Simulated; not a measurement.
## SiHCl3: geometry relaxation

- system: SiHCl3
- method: RKS PBE/def2-SVP

The input holds or restrains some coordinates. It belongs to a series of runs on one base structure; here: pulled along the bonds that form and break, towards end B. Figures and captions count atoms from 1; the log counts them from 0 in places.

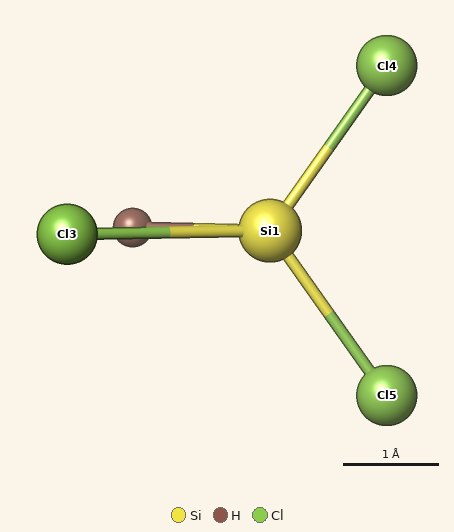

*The input geometry (ball-and-stick view, seen on its broad side; atoms are numbered from 1 in the order of the input).*

Input
```yaml
crystal:
  periodic: [false, false, false]
  atoms:
    - { symbol: Si, position_ang: [0.0, 0.0, 0.0] }
    - { symbol: H, position_ang: [0.6625, 0.0, 1.522] }
    - { symbol: Cl, position_ang: [2.2646, 0.0, 0.5484] }
    - { symbol: Cl, position_ang: [-1.0032, 1.7381, -0.7093] }
    - { symbol: Cl, position_ang: [-1.0032, -1.7381, -0.7093] }
basis:
  gaussian: { orbitals: def2-SVP }
hamiltonian:
  xc: pbe
relax:
  f_tol: 0.15
  max_steps: 25
  restrain:
    - { distance: [1, 2], at: 1.37, k: 30.0 }
    - { distance: [0, 1], at: 2.66, k: 30.0 }
    - { distance: [0, 2], at: 3.33, k: 30.0 }
output:
  orbitals: {}
```

Command:
```bash
dft run input.yaml --threads 1 --pin off --max-ram 2048MiB --backend cpu --events-out ev --progress --plain --runs-dir out
```

Output
```
The last accepted step is kept in [file] (removed where the run ends without a failure and the disk answers)
Engine: dft, x86_64-unknown-linux-gnu
Functional definition: PBE
  parameter kappa = 0.804
  parameter beta = 0.06672455060314922
  exchange = pbe_x(kappa = kappa, mu = beta*pi^2/3)
  correlation = pbe_c(beta = beta)
839 factors; their error is unknown
mean field evaluation 1: about -45428.3207 eV, gradient 1.8e1 eV
mean field evaluation 2: about -45423.2046 eV, gradient 4.4e1 eV
mean field evaluation 4: about -45429.3619 eV, gradient 2.7e0 eV
mean field evaluation 8: about -45429.3209 eV, gradient 9.0e-2 eV
mean field evaluation 16: about -45429.3210 eV, gradient 2.7e-5 eV
mean field -45429.32097111 eV, -1669.4967525887 hartree, gradient 9.9e-6 eV, S^2 0.000000; 0 other end points of the search recorded, 0 dependent functions left out
the calculation of the forces begins
reference -45429.32099779 eV, -1669.4967535691 hartree; 33, 33 occupied and 44, 44 virtual orbitals, 839 factors
relax step   1: F+E_penalty+E_count = -45429.32097111 eV  Δ(F+E_penalty+E_count) = +0.000e0 eV  max|allowed force component| = 3.134e0 eV/Å  E_restraint = 33.82157035 eV  max|allowed force component, restraints' pulls added| = 4.079e1 eV/Å  Δτ_max = 0.0000 Å  (28 SCF iters, accepted)
  distance H 1 - Cl 2 = 1.8747 Å
  distance Si 0 - H 1 = 1.6599 Å
  distance Si 0 - Cl 2 = 2.3301 Å
these checks for a lower state are left out or cut short: starts, cluster_reference, orbital_swaps, neighbouring_geometries, increment
839 factors; their error is unknown
mean field -45428.28960916 eV, -1669.4588507359 hartree, gradient 2.7e-5 eV, S^2 0.000000; 0 other end points of the search recorded, 0 dependent functions left out
the calculation of the forces begins
reference -45428.28963616 eV, -1669.4588517283 hartree; 33, 33 occupied and 44, 44 virtual orbitals, 839 factors
relax step   2: F+E_penalty+E_count = -45428.28960916 eV  Δ(F+E_penalty+E_count) = +1.031e0 eV  max|allowed force component| = 4.794e0 eV/Å  E_restraint = 19.43597671 eV  max|allowed force component, restraints' pulls added| = 3.040e1 eV/Å  Δτ_max = 0.1950 Å  (35 SCF iters, accepted)
  distance H 1 - Cl 2 = 1.8305 Å
  distance Si 0 - H 1 = 1.9359 Å
  distance Si 0 - Cl 2 = 2.5821 Å
these checks for a lower state are left out or cut short: starts, cluster_reference, orbital_swaps, neighbouring_geometries, increment
839 factors; their error is unknown
mean field evaluation 32: about -45427.5704 eV, gradient 5.5e-4 eV
mean field -45427.57042153 eV, -1669.4324210780 hartree, gradient 2.4e-5 eV, S^2 0.000000; 0 other end points of the search recorded, 0 dependent functions left out
the calculation of the forces begins
reference -45427.57044925 eV, -1669.4324220969 hartree; 33, 33 occupied and 44, 44 virtual orbitals, 839 factors
relax step   3: F+E_penalty+E_count = -45427.57042153 eV  Δ(F+E_penalty+E_count) = +7.192e-1 eV  max|allowed force component| = 4.701e0 eV/Å  E_restraint = 8.44385798 eV  max|allowed force component, restraints' pulls added| = 1.906e1 eV/Å  Δτ_max = 0.1949 Å  (34 SCF iters, accepted)
  distance H 1 - Cl 2 = 1.7171 Å
  distance Si 0 - H 1 = 2.2046 Å
  distance Si 0 - Cl 2 = 2.8452 Å
these checks for a lower state are left out or cut short: starts, cluster_reference, orbital_swaps, neighbouring_geometries, increment
839 factors; their error is unknown
mean field -45427.95175649 eV, -1669.4464348794 hartree, gradient 1.6e-5 eV, S^2 0.000000; 0 other end points of the search recorded, 0 dependent functions left out
the calculation of the forces begins
reference -45427.95178507 eV, -1669.4464359297 hartree; 33, 33 occupied and 44, 44 virtual orbitals, 839 factors
relax step   4: F+E_penalty+E_count = -45427.95175649 eV  Δ(F+E_penalty+E_count) = -3.813e-1 eV  max|allowed force component| = 3.960e0 eV/Å  E_restraint = 1.55983675 eV  max|allowed force component, restraints' pulls added| = 9.453e0 eV/Å  Δτ_max = 0.1950 Å  (35 SCF iters, accepted)
  distance H 1 - Cl 2 = 1.5148 Å
  distance Si 0 - H 1 = 2.4822 Å
  distance Si 0 - Cl 2 = 3.1033 Å
these checks for a lower state are left out or cut short: starts, cluster_reference, orbital_swaps, neighbouring_geometries, increment
839 factors; their error is unknown
mean field -45429.08928317 eV, -1669.4882382136 hartree, gradient 8.0e-6 eV, S^2 0.000000; 0 other end points of the search recorded, 0 dependent functions left out
the calculation of the forces begins
reference -45429.08931252 eV, -1669.4882392923 hartree; 33, 33 occupied and 44, 44 virtual orbitals, 839 factors
relax step   5: F+E_penalty+E_count = -45429.08928317 eV  Δ(F+E_penalty+E_count) = -1.138e0 eV  max|allowed force component| = 2.044e0 eV/Å  E_restraint = 0.03563984 eV  max|allowed force component, restraints' pulls added| = 1.856e0 eV/Å  Δτ_max = 0.1947 Å  (34 SCF iters, accepted)
  distance H 1 - Cl 2 = 1.3360 Å
  distance Si 0 - H 1 = 2.6689 Å
  distance Si 0 - Cl 2 = 3.2962 Å
these checks for a lower state are left out or cut short: starts, cluster_reference, orbital_swaps, neighbouring_geometries, increment
839 factors; their error is unknown
mean field -45429.58626331 eV, -1669.5065018969 hartree, gradient 7.1e-6 eV, S^2 0.000000; 0 other end points of the search recorded, 0 dependent functions left out
the calculation of the forces begins
reference -45429.58629254 eV, -1669.5065029714 hartree; 33, 33 occupied and 44, 44 virtual orbitals, 839 factors
relax step   6: F+E_penalty+E_count = -45429.58626331 eV  Δ(F+E_penalty+E_count) = -4.970e-1 eV  max|allowed force component| = 1.268e0 eV/Å  E_restraint = 0.00196409 eV  max|allowed force component, restraints' pulls added| = 1.105e0 eV/Å  Δτ_max = 0.1964 Å  (33 SCF iters, accepted)
  distance H 1 - Cl 2 = 1.3619 Å
  distance Si 0 - H 1 = 2.6588 Å
  distance Si 0 - Cl 2 = 3.3380 Å
these checks for a lower state are left out or cut short: starts, cluster_reference, orbital_swaps, neighbouring_geometries, increment
839 factors; their error is unknown
mean field evaluation 64: about -45429.8519 eV, gradient 4.3e-1 eV
mean field -45429.79000784 eV, -1669.5139893706 hartree, gradient 6.6e-6 eV, S^2 0.000000; 0 other end points of the search recorded, 0 dependent functions left out
the calculation of the forces begins
reference -45429.79003648 eV, -1669.5139904229 hartree; 33, 33 occupied and 44, 44 virtual orbitals, 839 factors
relax step   7: F+E_penalty+E_count = -45429.79000784 eV  Δ(F+E_penalty+E_count) = -2.037e-1 eV  max|allowed force component| = 8.758e-1 eV/Å  E_restraint = 0.02056112 eV  max|allowed force component, restraints' pulls added| = 5.710e-1 eV/Å  Δτ_max = 0.1958 Å  (33 SCF iters, accepted)
  distance H 1 - Cl 2 = 1.3402 Å
  distance Si 0 - H 1 = 2.6726 Å
  distance Si 0 - Cl 2 = 3.3480 Å
these checks for a lower state are left out or cut short: starts, cluster_reference, orbital_swaps, neighbouring_geometries, increment
839 factors; their error is unknown
mean field -45429.85351866 eV, -1669.5163233500 hartree, gradient 7.0e-6 eV, S^2 0.000000; 0 other end points of the search recorded, 0 dependent functions left out
the calculation of the forces begins
reference -45429.85354745 eV, -1669.5163244082 hartree; 33, 33 occupied and 44, 44 virtual orbitals, 839 factors
relax step   8: F+E_penalty+E_count = -45429.85351866 eV  Δ(F+E_penalty+E_count) = -6.351e-2 eV  max|allowed force component| = 7.805e-1 eV/Å  E_restraint = 0.01582375 eV  max|allowed force component, restraints' pulls added| = 1.171e-1 eV/Å  Δτ_max = 0.1046 Å  (32 SCF iters, accepted)
  distance H 1 - Cl 2 = 1.3384 Å
  distance Si 0 - H 1 = 2.6633 Å
  distance Si 0 - Cl 2 = 3.3367 Å
839 factors; their error is unknown
mean field evaluation 96: about -45429.8535 eV, gradient 6.7e-6 eV
```

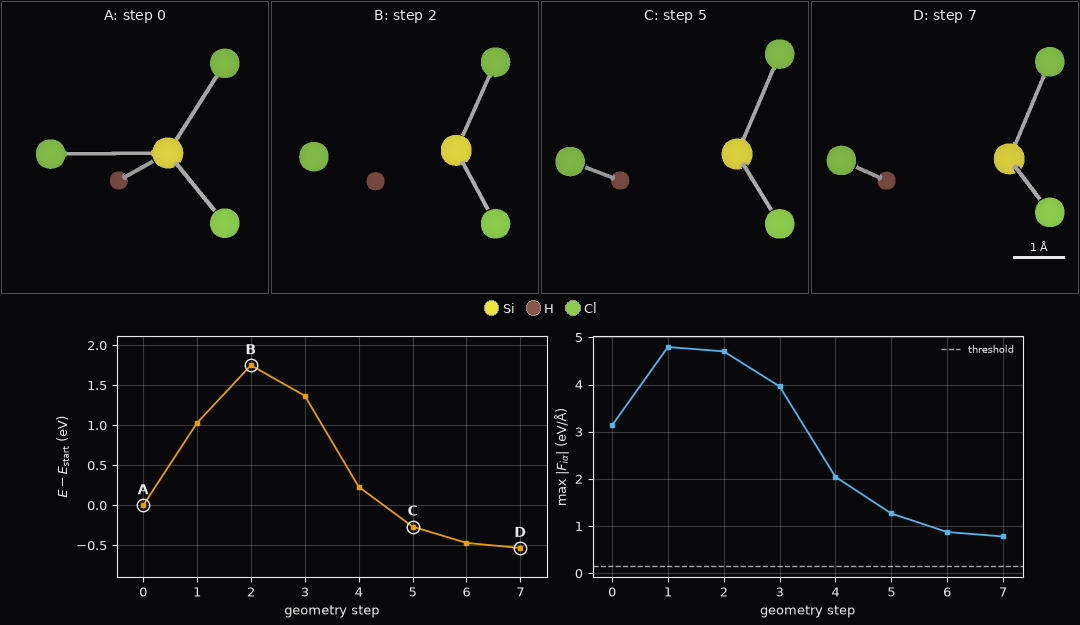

*Frames of the restrained relaxation (ball-and-stick view, seen at a tilt) above the curves, on which the letters mark them (the first geometry is step 0 here and step 1 in the log).*

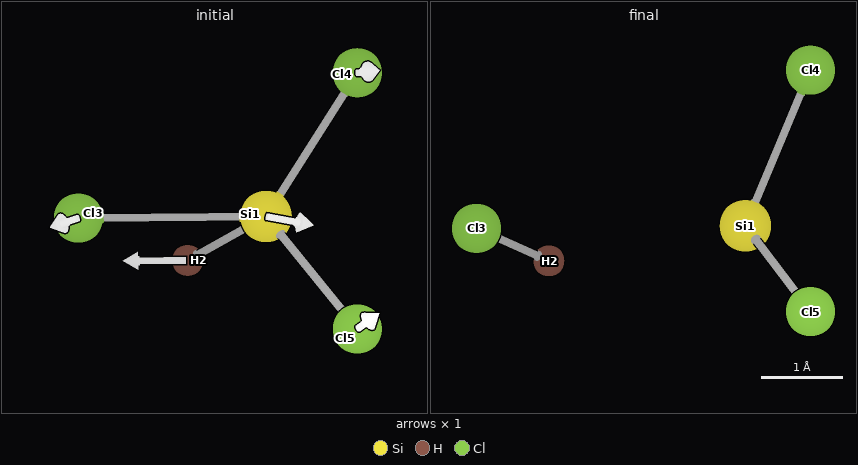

*Before (left) and after (right) the restrained relaxation, at one scale (ball-and-stick view, seen at a tilt). The white arrows give the displacements, at true length.*

After 7 geometry steps the energy has fallen by 0.533 eV. Largest force component: 3.1 eV/Å at the start, 0.78 eV/Å at the end. H2 moves most after the best rigid fit: 0.84 Å. Largest moves by element: H 0.84 Å, Si 0.69 Å, Cl 0.49 Å. Among the contacts that change: Si1–Cl3 2.330 → 3.337 Å, Si1–H2 1.660 → 2.663 Å, H2–Cl3 1.875 → 1.338 Å, Si1–Cl4 2.128 → 2.115 Å. New bonds form: H2–Cl3 (1.87 → 1.34 Å). Bonds break: Si1–Cl3 (2.33 → 3.34 Å), Si1–H2 (1.66 → 2.66 Å). Among the angles that change: Cl4–Si1–Cl5 109.5° → 101.5°. (Atoms are counted from 1 in the order of the input.)

```
mean field -45429.85351866 eV, -1669.5163233500 hartree, gradient 6.7e-6 eV, S^2 0.000000; 1 other end points of the search recorded, 0 dependent functions left out
the calculation of the forces begins
reference -45429.85354745 eV, -1669.5163244082 hartree; 33, 33 occupied and 44, 44 virtual orbitals, 839 factors
Total energy: -45429.85354745 eV, -1669.5163244082 hartree
Atom 0 at    -0.670793    -0.000000     0.130890 Å, force    -0.261779    -0.000000    -0.122484 eV/Å
Atom 1 at     1.455584     0.000000     1.734459 Å, force     0.780521    -0.000000    -0.534585 eV/Å
Atom 2 at     2.557473    -0.000000     0.974762 Å, force    -0.702123    -0.000000     0.511113 eV/Å
Atom 3 at    -1.210783     1.637863    -1.094155 Å, force     0.091691    -0.056245     0.072978 eV/Å
Atom 4 at    -1.210783    -1.637863    -1.094155 Å, force     0.091691     0.056245     0.072978 eV/Å
Dipole moment:    -0.025015     0.000000     0.317603 e Å
```

Trajectory as extended XYZ (Å, eV, eV/Å), 8 frames, from step=1 to step=8
```
5
Properties=species:S:1:pos:R:3:forces:R:3 step=1 energy=-45429.32097
Si    0.0000    0.0000    0.0000    0.3429   0.0000   3.1345
H     0.6625    0.0000    1.5220   -2.9054   0.0000  -0.8452
Cl    2.2646    0.0000    0.5484    0.9487   0.0000  -2.0757
Cl   -1.0032    1.7381   -0.7093    0.8069  -0.7809  -0.1068
Cl   -1.0032   -1.7381   -0.7093    0.8069   0.7809  -0.1068
5
Properties=species:S:1:pos:R:3:forces:R:3 step=2 energy=-45428.28961
Si   -0.1582    0.0000   -0.1139    1.5441   0.0000   4.7944
H     0.7698    0.0000    1.5850   -1.4406   0.0000  -1.9783
Cl    2.3199    0.0000    0.6114    0.3676   0.0000  -0.7360
Cl   -1.0054    1.7431   -0.7153   -0.2356   0.7036  -1.0400
Cl   -1.0054   -1.7431   -0.7153   -0.2356  -0.7036  -1.0400
5
Properties=species:S:1:pos:R:3:forces:R:3 step=3 energy=-45427.57042
Si   -0.3288    0.0000   -0.2080    2.4049   0.0000   4.7014
H     0.9109    0.0000    1.6150    1.0760   0.0000  -2.3123
Cl    2.3662    0.0000    0.7038   -0.6447   0.0000   1.2079
Cl   -1.0138    1.7581   -0.7294   -1.4181   2.6180  -1.7985
Cl   -1.0138   -1.7581   -0.7294   -1.4181  -2.6180  -1.7985
5
Properties=species:S:1:pos:R:3:forces:R:3 step=4 energy=-45427.95176
Si   -0.4936    0.0000   -0.2777    2.7377   0.0000   3.9596
H     1.1058    0.0000    1.6205    2.2985   0.0000  -1.9932
Cl    2.4024    0.0000    0.8374   -1.6525   0.0000   1.8168
Cl   -1.0469    1.8141   -0.7642   -1.6918   3.0623  -1.8916
Cl   -1.0469   -1.8141   -0.7642   -1.6918  -3.0623  -1.8916
5
Properties=species:S:1:pos:R:3:forces:R:3 step=5 energy=-45429.08928
Si   -0.5946    0.0000   -0.2503    1.1468   0.0000   2.0445
H     1.3003    0.0000    1.6292    0.7309   0.0000  -0.5343
Cl    2.4653    0.0000    0.9752   -0.4205   0.0000   0.5417
Cl   -1.1252    1.9220   -0.8511   -0.7286   0.5668  -1.0259
Cl   -1.1252   -1.9220   -0.8511   -0.7286  -0.5668  -1.0259
5
Properties=species:S:1:pos:R:3:forces:R:3 step=6 energy=-45429.58626
Si   -0.5773    0.0000   -0.0821   -0.2170   0.0000   0.2584
H     1.3928    0.0000    1.7035    1.2678   0.0000  -0.7818
Cl    2.5725    0.0000    1.0230   -1.0894   0.0000   0.7641
Cl   -1.2336    1.8464   -0.9963    0.0193  -0.7751  -0.1204
Cl   -1.2336   -1.8464   -0.9963    0.0193   0.7751  -0.1204
5
Properties=species:S:1:pos:R:3:forces:R:3 step=7 energy=-45429.79001
Si   -0.5944    0.0000    0.0595   -0.6730   0.0000  -0.6570
H     1.4738    0.0000    1.7522    0.8758   0.0000  -0.5431
Cl    2.6076    0.0000    1.0377   -0.7507   0.0000   0.5303
Cl   -1.2832    1.6870   -1.0988    0.2739  -0.5710   0.3349
Cl   -1.2832   -1.6870   -1.0988    0.2739   0.5710   0.3349
5
Properties=species:S:1:pos:R:3:forces:R:3 step=8 energy=-45429.85352
Si   -0.6708    0.0000    0.1309   -0.2618   0.0000  -0.1225
H     1.4556    0.0000    1.7345    0.7805   0.0000  -0.5346
Cl    2.5575    0.0000    0.9748   -0.7021   0.0000   0.5111
Cl   -1.2108    1.6379   -1.0942    0.0917  -0.0562   0.0730
Cl   -1.2108   -1.6379   -1.0942    0.0917   0.0562   0.0730
```

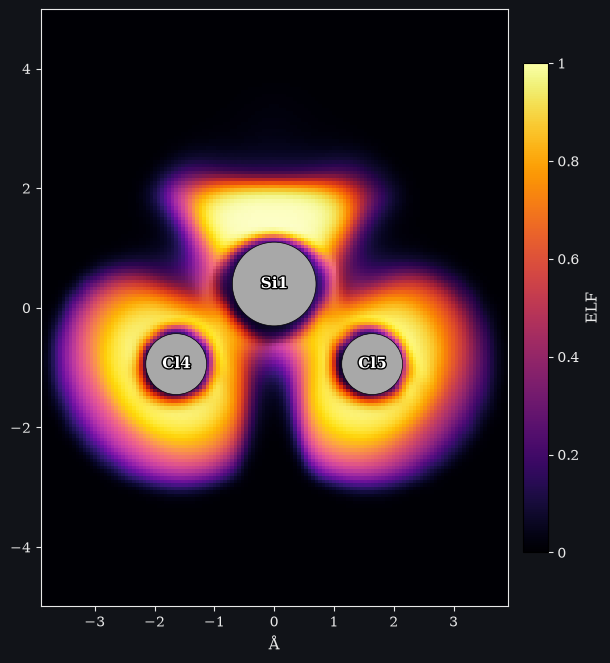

*Electron localisation function on the plane of atoms Cl4, Si1 and Cl5. Grey discs, where drawn, cover atomic cores.*

Atoms in the plane: Si and Cl.

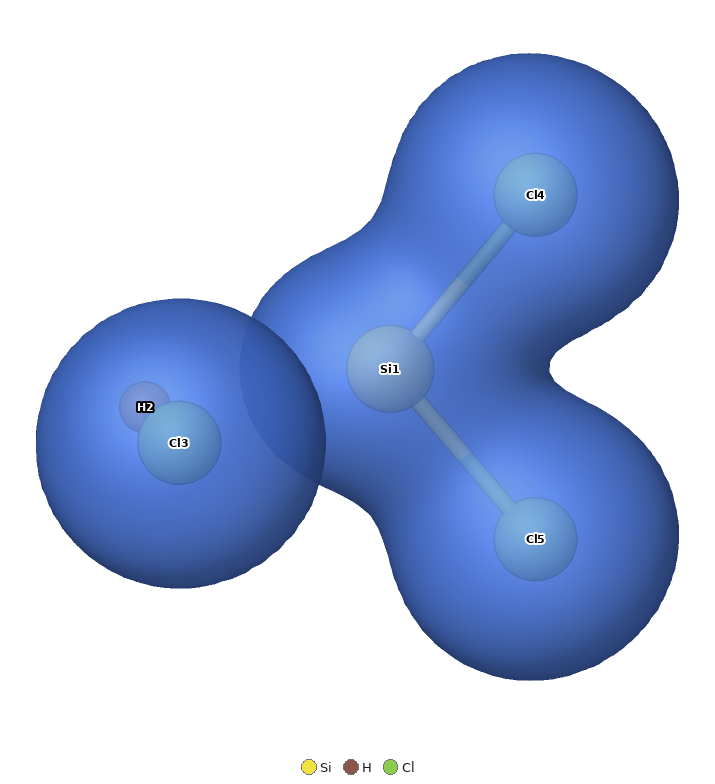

*Isosurface of the total electron density at 0.15 e/Å³ (blue), seen at a tilt.*

At this value the surface falls into two separate pieces. It is pinched off along the Si···H (2.66 Å) contacts. On the grid the lowest density along these lines, outside the cores, is 0.1 e/Å³ (Si···H, 2.66 Å), 0.58 e/Å³ (Si–Cl, 2.12 Å) and 1.5 e/Å³ (Cl–H, 1.34 Å).

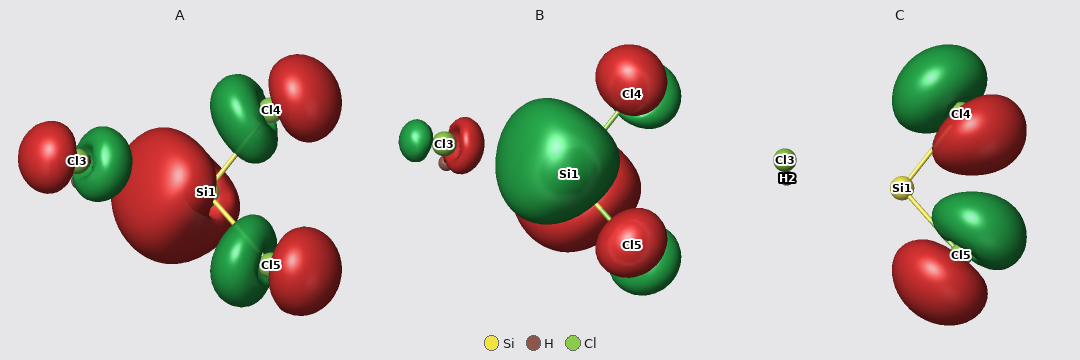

*Three frontier orbitals at ±0.1 Å⁻³ᐟ² (green and red are the two phases).*

C is the HOMO−1 (−7.58 eV). A is the HOMO (−6.54 eV). It lies mainly on Si1 (50 %), Cl4 (20 %), Cl5 (20 %) and Cl3 (10 %). B is the LUMO (−3.48 eV). By Hirshfeld shares it lies mainly on Si1 (70 %), Cl4 (10 %) and Cl5 (10 %). The HOMO–LUMO gap is 3.06 eV between the orbital energies.

Key numbers

```tsv
quantity	value
outcome	converged under the restraints of the input
total energy	−45429.8535 eV
mean-field energy	−45429.8535 eV
largest force (length of the vector) at the end, held atoms and coordinates included	0.946 eV/Å
hardware	1 thread of Intel Xeon @ 2.50GHz (Skylake/Cascade Lake), 32 GiB of memory available, shared host
wall time	29 s
peak memory	0.14 GiB
```
